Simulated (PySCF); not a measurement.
**C₈H₇Cl: excited-state calculation**

- system: C₈H₇Cl
- method: TDDFT PBE0/def2-SVPD, vertical, gas phase, core orbitals frozen in the response (PySCF 2.14.0)

The geometry comes from this level: GFN2-xTB.

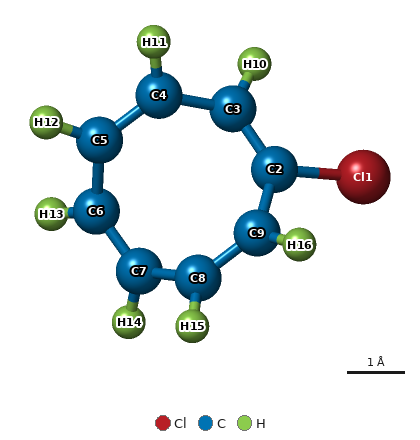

The input geometry (ball-and-stick view, seen at a tilt; atoms are numbered from 1 in the order of the input). Bond lengths as drawn: C–C 1.33 to 1.47 Å, C–Cl 1.75 Å and C–H 1.08 Å.

Input file:
```
{"job": {"kind": "uv", "xc": "PBE0", "basis": "def2-SVPD", "nstates": 6, "ntriplets": 2}, "charge": 0, "multiplicity": 1}
Cl     2.986998     0.235108     1.403333
C      1.605166    -0.035880     0.371747
C      1.119029    -1.262498     0.233450
C     -0.002005    -1.610884    -0.642556
C     -1.222876    -1.092417    -0.577189
C     -1.681275    -0.081782     0.378924
C     -1.174087     1.135143     0.540482
C     -0.056594     1.703108    -0.215356
C      1.162057     1.184343    -0.308623
H      1.591232    -2.091572     0.744793
H      0.203876    -2.413372    -1.341087
H     -1.998415    -1.480533    -1.227692
H     -2.563755    -0.366018     0.941001
H     -1.649411     1.823529     1.229731
H     -0.267227     2.652726    -0.693972
H      1.939689     1.709943    -0.848395
```

The first line tells a small driver script what to run in PySCF; the rest is the geometry in Å.

Run on 1 CPU thread, shared host.

Run as:
```bash
OMP_NUM_THREADS=1 python <driver script> task.json out
```

Output:
```
coarse grid: 14656 points
cycle   1  E = -768.1829718301  dE =  1.444e+00  |g| = 3.765e-01  |ddm| = 1.011e+01
cycle   2  E = -768.1713353512  dE =  1.164e-02  |g| = 4.457e-01  |ddm| = 3.427e+00
cycle   3  E = -768.2197191001  dE = -4.838e-02  |g| = 1.109e-01  |ddm| = 1.922e+00
cycle   4  E = -768.2226943147  dE = -2.975e-03  |g| = 4.247e-02  |ddm| = 5.994e-01
cycle   5  E = -768.2231544553  dE = -4.601e-04  |g| = 9.368e-03  |ddm| = 2.052e-01
cycle   6  E = -768.2231756915  dE = -2.124e-05  |g| = 2.494e-03  |ddm| = 4.459e-02
cycle   7  E = -768.2231771449  dE = -1.453e-06  |g| = 9.014e-04  |ddm| = 9.000e-03
final grid: 139016 points
cycle   8  E = -768.3153214712  dE = -5.724e-05  |g| = 6.948e-03  |ddm| = 2.427e-01
cycle   9  E = -768.3153150814  dE =  6.390e-06  |g| = 8.649e-03  |ddm| = 6.173e-02
cycle  10  E = -768.3153353325  dE = -2.025e-05  |g| = 1.175e-03  |ddm| = 3.216e-02
cycle  11  E = -768.3153356503  dE = -3.178e-07  |g| = 3.750e-04  |ddm| = 3.866e-03
cycle  12  E = -768.3153356825  dE = -3.217e-08  |g| = 1.393e-04  |ddm| = 1.866e-03
cycle  13  E = -768.3153356877  dE = -5.189e-09  |g| = 3.801e-05  |ddm| = 6.073e-04
cycle  14  E = -768.3153356881  dE = -3.583e-10  |g| = 1.005e-05  |ddm| = 1.647e-04
```

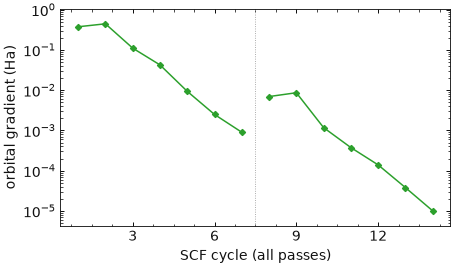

Convergence of the self-consistent field: orbital gradient against the SCF cycle. The dotted line marks the change from a coarse to the final integration grid. The first 7 cycles use a coarse grid, the final grid takes over at cycle 8, and the field converges after 14 cycles in all.

```
converged SCF energy = -768.3153356881

Static polarisability (au): isotropic 105.205, principal 76.567 109.399 129.649

Singlet excitations
state   eV       nm        f      main configurations
  1   3.9039    317.6   0.00170   H->L 0.99
  2   5.1100    242.6   0.00803   H-1->L 0.63, H->L+1 0.23, H->L+2 0.11
  3   5.2640    235.5   0.01160   H-2->L 0.38, H->L+1 0.36, H->L+2 0.17
  4   5.8587    211.6   0.18484   H-2->L 0.41, H->L+1 0.26, H-1->L+1 0.12
  5   6.0267    205.7   0.26209   H->L+2 0.54, H-1->L 0.19
  6   6.1644    201.1   0.04703   H-3->L 0.74

Triplet excitations (Tamm-Dancoff, eV): 2.9872 3.8110
```

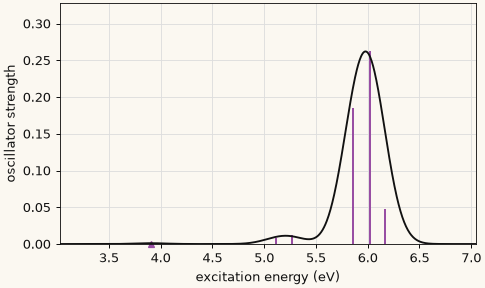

Computed excitations as sticks (degenerate states added up, dark ones marked on the axis), with a Gaussian envelope of 0.35 eV full width at half maximum, scaled to the tallest. Of the 6 states the lowest lies at 3.90 eV (f = 0.002); the strongest line is at 6.03 eV, or 206 nm (f = 0.262).

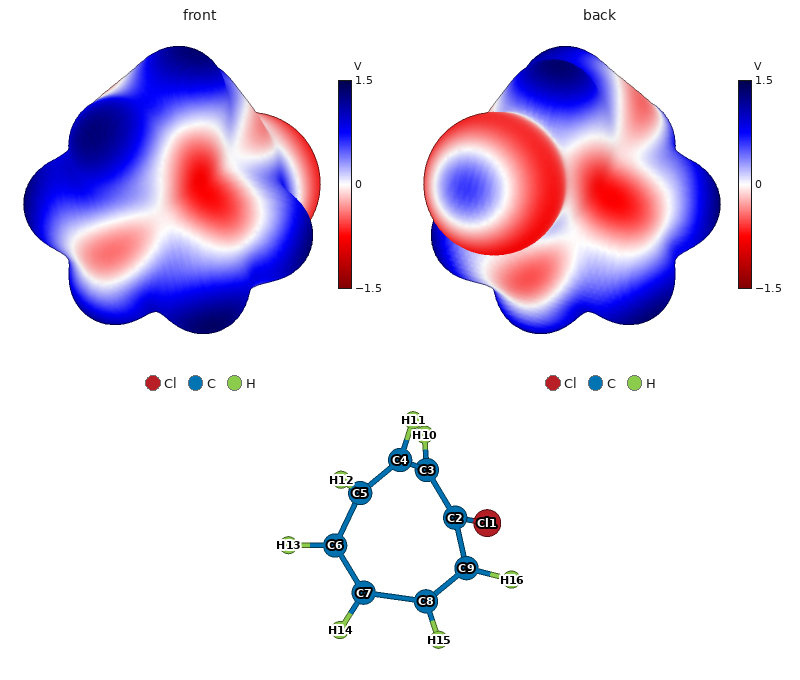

The molecular electrostatic potential painted on the density surface at 0.004 e/bohr³, seen at a tilt and from behind; the colour scale runs from red (negative) to blue (positive). The bare structure is drawn below in the same view. Its dipole moment is 1.96 D.

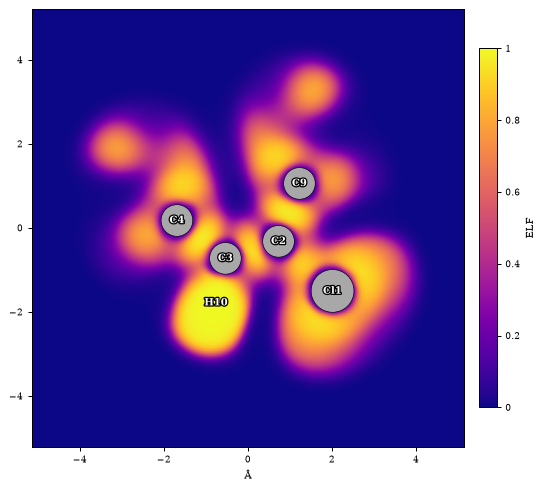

ELF on the plane of atoms C2, C3 and C4. Grey discs, where drawn, cover atomic cores. The section cuts through Cl, C and H sites. C–C (1.33 Å): the ELF peaks at about 0.95 between the atoms (a double or triple bond).

Summary:

| quantity | value |
| --- | --- |
| outcome | converged |
| total energy | −768.315336 hartree |
| HOMO | −6.60 eV |
| LUMO | −1.45 eV |
| dipole moment | 1.96 D |
| mean polarisability | 105.21 a.u. |
| lowest singlet excitation | 3.90 eV |
| wall time | 63 s |
| peak memory | 0.93 GiB |

Hardware used: one thread of Arm Neoverse V1. The machine was shared with other jobs.
